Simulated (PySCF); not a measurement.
Geometry relaxation, with input and output: Si2H4OF2

System: Si2H4OF2.
Method: RKS PBE0-D4/def2-TZVP, density fitting (PySCF 2.14.0).

The geometry is a transition state displaced along its imaginary mode. The reaction was set up to form Si1–H4 and Si1–O5 and to break H4–O5 (atoms counted from 1 in the order of the input); sticks are drawn by distance alone.

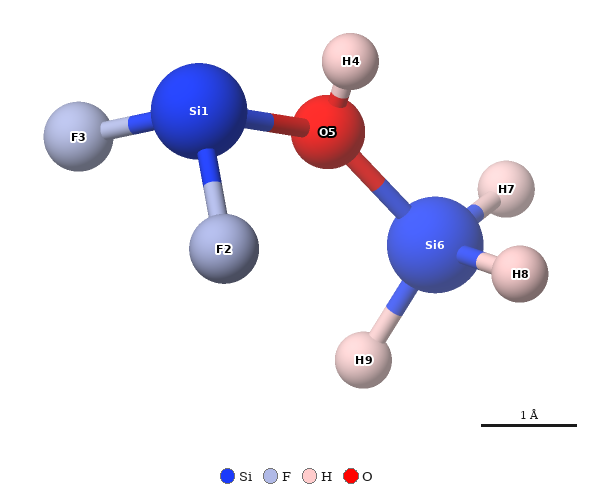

Figure 1. The starting structure (ball-and-stick view, seen at a tilt; atoms are numbered from 1 in the order of the input). Bond lengths as drawn: F–Si 1.56 to 1.65 Å, H–O 0.91 Å, H–Si 1.46 to 1.49 Å and O–Si 1.72 to 1.96 Å.

### The input
```python
import json, numpy as np
from pyscf import gto, scf, dft, mp, cc
EV, BOHR = 27.211386245988, 0.529177210903
mol = gto.M(atom="""
Si -1.560980 -1.318244 0.040998
F -0.390128 -2.093384 0.910369
F -1.423855 -1.931604 -1.391283
H -1.306379 0.577792 0.191692
O -0.561405 0.336871 -0.262227
Si 1.003793 0.980703 0.065023
H 1.019550 2.368226 -0.450947
H 1.208213 0.952721 1.511842
H 2.011092 0.127120 -0.615567
""", basis="def2-tzvp", charge=0, spin=0, max_memory=8670, verbose=0)
def mean_field(mol, dm=None):
    mf = dft.RKS(mol, xc="pbe0").density_fit()
    mf.conv_tol = 1e-9; mf.grids.level = 4
    mf.kernel(dm0=dm)
    if not mf.converged: mf = mf.newton().run(mf.mo_coeff, mf.mo_occ)
    assert mf.converged
    return mf
def d4(mol):
    from pyscf.dispersion.dftd4 import DFTD4Dispersion
    real = gto.M(atom=[(mol.atom_pure_symbol(i), mol.atom_coord(i)) for i in range(9)], unit='B', charge=mol.charge, spin=None, basis='def2-svp', verbose=0)
    r = DFTD4Dispersion(real, xc="pbe0", atm=True).get_dispersion(grad=True); return r["energy"], r["gradient"]
def energy_and_gradient(mol, dm=None):
    mf = mean_field(mol, dm); e, g = d4(mol)
    return mf, (mf.e_tot + e) * EV, (mf.nuc_grad_method().kernel()[:9] + g) * EV / BOHR
out = {}
# rational-function steps on a BFGS-updated Hessian; the first Hessian (eV/A^2) comes from GFN2-xTB
H = np.load("h0.npy"); x = mol.atom_coords(unit="A").ravel(); dm = old = None; trust = 0.2; steps = []
for it in range(90):
    mol.set_geom_(x.reshape(-1, 3), unit="A"); mf, e, g = energy_and_gradient(mol, dm); g = g.ravel(); dm = mf.make_rdm1()
    print(f"relax step {it + 1}: E = {e:.6f} eV, largest force component {abs(g).max():.4f} eV/A", flush=True); steps.append([e, x.reshape(-1, 3).tolist(), (-g).reshape(-1, 3).tolist()])
    if abs(g).max() < 0.008: out['converged'] = True; break
    if old is not None:
        s, z = x - old[0], g - old[1]
        if s @ z > 1e-8: H = H + np.outer(z, z) / (s @ z) - np.outer(H @ s, H @ s) / (s @ H @ s)
        trust = max(0.03, trust / 2) if e > old[2] + 1e-4 else min(0.35, trust * 1.3)
    w, V = np.linalg.eigh(H); w = np.maximum(abs(w), 0.08); f = V.T @ g; M = np.diag(np.append(w, 0.0)); M[-1, :-1] = M[:-1, -1] = f
    dx = V @ (-f / (w - np.linalg.eigvalsh(M)[0])); big = np.linalg.norm(dx.reshape(-1, 3), axis=1).max(); dx *= min(1, trust / big)
    old = (x, g, e); x = x + dx
out.update(energy=e, forces=steps[-1][2], positions=steps[-1][1], steps=steps)
out['s2'] = mf.spin_square()[0]; out['nelec'] = mol.nelec
print(f"Total energy {out['energy']:.6f} eV, <S^2> {out['s2']:.4f}")
json.dump(out, open("out.json", "w"), default=float)
```

Run on 4 threads of Intel Xeon @ 2.50GHz, 180 GiB of memory available, shared host.

Command:
```bash
OMP_NUM_THREADS=4 python run.py
```

### Log
```
relax step 1: E = -23294.076010 eV, largest force component 4.0694 eV/A
relax step 2: E = -23294.528974 eV, largest force component 1.3729 eV/A
relax step 3: E = -23294.508828 eV, largest force component 2.2351 eV/A
relax step 4: E = -23294.647760 eV, largest force component 1.0319 eV/A
relax step 5: E = -23294.678329 eV, largest force component 0.7897 eV/A
relax step 6: E = -23294.714664 eV, largest force component 0.2714 eV/A
relax step 7: E = -23294.695231 eV, largest force component 1.1822 eV/A
relax step 8: E = -23294.745634 eV, largest force component 0.4405 eV/A
relax step 9: E = -23294.750558 eV, largest force component 0.3709 eV/A
relax step 10: E = -23294.758321 eV, largest force component 0.2284 eV/A
relax step 11: E = -23294.747150 eV, largest force component 0.5699 eV/A
relax step 12: E = -23294.764469 eV, largest force component 0.2455 eV/A
relax step 13: E = -23294.746797 eV, largest force component 0.4667 eV/A
relax step 14: E = -23294.768528 eV, largest force component 0.0900 eV/A
relax step 15: E = -23294.768781 eV, largest force component 0.1594 eV/A
relax step 16: E = -23294.770210 eV, largest force component 0.0622 eV/A
relax step 17: E = -23294.770912 eV, largest force component 0.0408 eV/A
relax step 18: E = -23294.771439 eV, largest force component 0.0339 eV/A
relax step 19: E = -23294.771463 eV, largest force component 0.0475 eV/A
relax step 20: E = -23294.771734 eV, largest force component 0.0084 eV/A
relax step 21: E = -23294.771786 eV, largest force component 0.0164 eV/A
relax step 22: E = -23294.771891 eV, largest force component 0.0149 eV/A
relax step 23: E = -23294.771995 eV, largest force component 0.0186 eV/A
relax step 24: E = -23294.772095 eV, largest force component 0.0242 eV/A
relax step 25: E = -23294.772182 eV, largest force component 0.0207 eV/A
relax step 26: E = -23294.772283 eV, largest force component 0.0190 eV/A
relax step 27: E = -23294.772363 eV, largest force component 0.0091 eV/A
relax step 28: E = -23294.772437 eV, largest force component 0.0084 eV/A
relax step 29: E = -23294.772500 eV, largest force component 0.0123 eV/A
relax step 30: E = -23294.772554 eV, largest force component 0.0073 eV/A
```

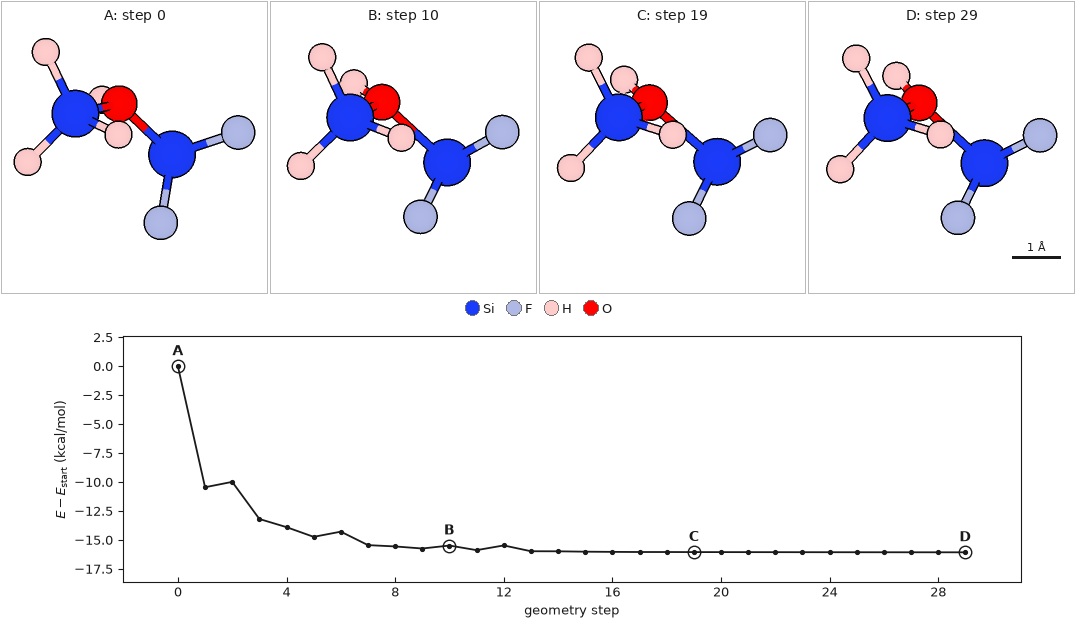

Figure 2. Frames of the relaxation (ball-and-stick view, seen at an oblique angle) above the curves, on which the letters mark them (the first geometry is step 0 here and step 1 in the log).

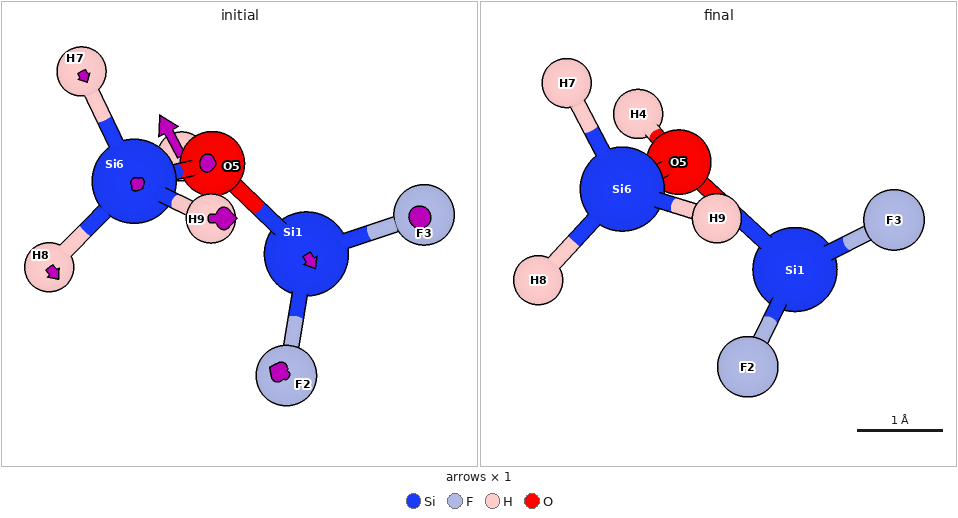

Figure 3. Before (left) and after (right) the relaxation, at one scale (ball-and-stick view, seen at an oblique angle). The pink arrows give the displacements, at true length. H4 moves most after the best rigid fit: 0.57 Å. Largest moves by element: H 0.57 Å, F 0.45 Å, O 0.27 Å, Si 0.22 Å. Among the contacts that change: Si1–O5 1.957 → 2.109 Å, Si1–F3 1.564 → 1.621 Å, H4–O5 0.905 → 0.961 Å, O5–Si6 1.724 → 1.700 Å. Among the angles that change: Si1–O5–H4 74.2° → 114.1°, Si1–O5–Si6 138.6° → 123.4°, F2–Si1–O5 96.7° → 85.7°. The energy falls by 16.1 kcal/mol in 29 geometry steps. Largest force component: 4.1 eV/Å at the start, 0.0073 eV/Å at the end. (Atoms are counted from 1 in the order of the input.)

```
Total energy -23294.772554 eV, <S^2> 0.0000
```

### Trajectory as extended XYZ (Å, eV, eV/Å), 11 of the 30 frames kept, from step=1 to step=30
```
9
Properties=species:S:1:pos:R:3:forces:R:3 step=1 energy=-23294.07601
Si   -1.5610   -1.3182    0.0410   -0.7203  -1.0869   2.0600
F    -0.3901   -2.0934    0.9104   -0.2328   0.4011  -0.6606
F    -1.4239   -1.9316   -1.3913    0.5262  -0.6408  -1.4333
H    -1.3064    0.5778    0.1917   -3.1813   2.5248   2.2285
O    -0.5614    0.3369   -0.2622    4.0694  -1.1038  -2.2704
Si    1.0038    0.9807    0.0650   -0.1351  -0.1360  -0.2214
H     1.0195    2.3682   -0.4509   -0.0273  -0.0363  -0.0100
H     1.2082    0.9527    1.5118    0.0088   0.0330   0.3272
H     2.0111    0.1271   -0.6156   -0.3081   0.0421  -0.0238
9
Properties=species:S:1:pos:R:3:forces:R:3 step=4 energy=-23294.64776
Si   -1.6449   -1.5000    0.0370   -0.2011  -0.0869  -0.1838
F    -0.3433   -2.0689    0.7920    0.3209  -0.1003   0.2845
F    -1.3106   -2.0572   -1.4421   -0.0038   0.1918  -0.0380
H    -1.3462    0.9409    0.2548    1.0319  -0.2062  -0.4328
O    -0.5957    0.4588   -0.1609   -1.0155   0.0977   0.1861
Si    1.0015    0.9483    0.0805   -0.1839   0.1499   0.2043
H     1.1247    2.3254   -0.4626    0.0543  -0.0401   0.0305
H     1.2464    0.9461    1.5447    0.1304   0.0126  -0.0796
H     1.8756    0.0060   -0.6494   -0.1338  -0.0210   0.0301
9
Properties=species:S:1:pos:R:3:forces:R:3 step=7 energy=-23294.69523
Si   -1.5492   -1.5151    0.0111   -0.1270  -0.0635  -1.1528
F    -0.2329   -1.9126    0.8381    0.5139  -0.1511   0.4150
F    -0.9974   -1.9196   -1.4936   -0.3183   0.3035   0.7545
H    -1.4430    1.0676    0.2084    1.1822  -0.6443  -0.5038
O    -0.7247    0.4921   -0.1592   -0.9221   0.5938   0.3712
Si    0.9170    0.8735    0.0989   -0.2615   0.0594  -0.0077
H     1.1836    2.2418   -0.4383   -0.0978  -0.1805   0.0667
H     1.1529    0.8388    1.5572    0.1113   0.0363   0.0272
H     1.6889   -0.1516   -0.6320   -0.0804   0.0451   0.0256
9
Properties=species:S:1:pos:R:3:forces:R:3 step=10 energy=-23294.75832
Si   -1.4866   -1.5435    0.0913    0.2284  -0.0511  -0.0146
F    -0.0469   -1.8652    0.8101   -0.1695   0.0456  -0.0039
F    -1.0439   -1.8545   -1.4349   -0.0537   0.0269   0.0019
H    -1.4330    1.0420    0.3144    0.0923   0.0073  -0.0782
O    -0.7953    0.4685   -0.1258    0.0652   0.0248   0.1406
Si    0.8601    0.8489    0.0514    0.0411  -0.1946  -0.0604
H     1.0478    2.2362   -0.4426   -0.0554  -0.0266  -0.0042
H     1.2454    0.7808    1.4846   -0.0410  -0.0105  -0.1163
H     1.5778   -0.1379   -0.7938   -0.1072   0.1762   0.1343
9
Properties=species:S:1:pos:R:3:forces:R:3 step=13 energy=-23294.74680
Si   -1.4976   -1.5454    0.1078   -0.4667   0.0942  -0.2267
F    -0.0938   -1.9384    0.7987    0.4547  -0.0634   0.2750
F    -1.0773   -1.7951   -1.4337   -0.0173  -0.0399  -0.1091
H    -1.4035    1.0367    0.3532   -0.1736   0.2341   0.1114
O    -0.7793    0.4585   -0.0836    0.3154  -0.2094   0.0446
Si    0.8757    0.8447    0.0346    0.1758  -0.2976  -0.1995
H     1.0143    2.2402   -0.4512    0.0089  -0.0405  -0.0314
H     1.3373    0.7811    1.4501   -0.0967  -0.0530  -0.1752
H     1.5604   -0.1521   -0.8540   -0.2012   0.3763   0.3118
9
Properties=species:S:1:pos:R:3:forces:R:3 step=15 energy=-23294.76878
Si   -1.4434   -1.6009    0.0764   -0.0285  -0.0142  -0.0986
F    -0.0164   -1.9094    0.8081    0.0358  -0.0125   0.0126
F    -0.9792   -1.8307   -1.4633   -0.0122   0.0477   0.1115
H    -1.4395    1.0171    0.3557   -0.0224   0.0159  -0.0095
O    -0.8007    0.4150   -0.0356    0.1594  -0.0282  -0.0273
Si    0.8462    0.8552    0.0330   -0.1306  -0.0038   0.0797
H     0.9219    2.2401   -0.4892    0.0042   0.0237   0.0097
H     1.3055    0.8163    1.4418    0.0034   0.0020  -0.0639
H     1.5628   -0.0917   -0.8332   -0.0070  -0.0306  -0.0160
9
Properties=species:S:1:pos:R:3:forces:R:3 step=18 energy=-23294.77144
Si   -1.4229   -1.6104    0.0881   -0.0118  -0.0003  -0.0003
F    -0.0046   -1.9123    0.8407    0.0094   0.0027   0.0095
F    -0.9322   -1.8353   -1.4397   -0.0020  -0.0044  -0.0155
H    -1.4311    1.0174    0.3185   -0.0110   0.0044  -0.0069
O    -0.7830    0.4048   -0.0400   -0.0199  -0.0127   0.0121
Si    0.8536    0.8563    0.0078    0.0339   0.0130  -0.0056
H     0.9101    2.2553   -0.4842    0.0006  -0.0145   0.0038
H     1.3525    0.7920    1.3983    0.0050   0.0013   0.0026
H     1.5527   -0.0758   -0.8917   -0.0019   0.0101  -0.0009
9
Properties=species:S:1:pos:R:3:forces:R:3 step=21 energy=-23294.77179
Si   -1.4020   -1.6249    0.0764   -0.0077  -0.0004  -0.0009
F     0.0184   -1.9274    0.8248    0.0090   0.0018   0.0020
F    -0.9114   -1.8306   -1.4549   -0.0031   0.0016  -0.0021
H    -1.4271    1.0073    0.3157   -0.0091   0.0079  -0.0001
O    -0.7711    0.3926   -0.0236    0.0031  -0.0164  -0.0033
Si    0.8623    0.8595    0.0043    0.0045   0.0034  -0.0017
H     0.8943    2.2658   -0.4662    0.0022  -0.0012   0.0018
H     1.3868    0.7774    1.3843    0.0028   0.0006   0.0028
H     1.5561   -0.0490   -0.9230   -0.0001   0.0023   0.0005
9
Properties=species:S:1:pos:R:3:forces:R:3 step=24 energy=-23294.77210
Si   -1.3874   -1.6316    0.0635    0.0186  -0.0048   0.0242
F     0.0585   -1.9402    0.7630   -0.0204   0.0059  -0.0152
F    -0.9454   -1.8084   -1.4856    0.0038  -0.0047  -0.0115
H    -1.4268    0.9977    0.3096    0.0168  -0.0082  -0.0098
O    -0.7625    0.3826   -0.0139   -0.0172   0.0153   0.0101
Si    0.8683    0.8604    0.0185   -0.0032  -0.0017  -0.0002
H     0.8859    2.2775   -0.4189   -0.0013   0.0018   0.0007
H     1.3994    0.7512    1.3939    0.0011  -0.0021   0.0026
H     1.5668   -0.0186   -0.9330    0.0025  -0.0004  -0.0017
9
Properties=species:S:1:pos:R:3:forces:R:3 step=27 energy=-23294.77236
Si   -1.3751   -1.6355    0.0510    0.0041   0.0025  -0.0047
F     0.0895   -1.9363    0.7131   -0.0021   0.0008  -0.0016
F    -0.9665   -1.7928   -1.5100   -0.0028   0.0007   0.0062
H    -1.4326    1.0024    0.2940    0.0046  -0.0013  -0.0041
O    -0.7631    0.3843   -0.0114    0.0064   0.0000   0.0013
Si    0.8664    0.8668    0.0300   -0.0091   0.0019  -0.0058
H     0.8738    2.2957   -0.3702   -0.0008  -0.0071   0.0035
H     1.4012    0.7239    1.4006    0.0011  -0.0003   0.0011
H     1.5697    0.0187   -0.9465   -0.0016   0.0043   0.0025
9
Properties=species:S:1:pos:R:3:forces:R:3 step=30 energy=-23294.77255
Si   -1.3707   -1.6336    0.0393   -0.0044   0.0045   0.0050
F     0.1066   -1.9296    0.6752    0.0032  -0.0018  -0.0003
F    -0.9896   -1.7842   -1.5287    0.0019  -0.0026  -0.0073
H    -1.4382    1.0067    0.2641    0.0040  -0.0036  -0.0053
O    -0.7632    0.3851   -0.0217   -0.0044   0.0066   0.0061
Si    0.8636    0.8747    0.0324   -0.0004  -0.0035  -0.0017
H     0.8603    2.3118   -0.3356   -0.0012   0.0027   0.0001
H     1.3984    0.7052    1.3998   -0.0001  -0.0007   0.0016
H     1.5756    0.0557   -0.9621    0.0003  -0.0002  -0.0004
```

### Summary

| quantity | value |
| --- | --- |
| outcome | converged |
| total energy | −23294.7726 eV |
| largest force (length of the vector) at the end | 0.010 eV/Å |
| wall time | 14 min (CPU time 46 min) |
| peak memory | 1.8 GiB |
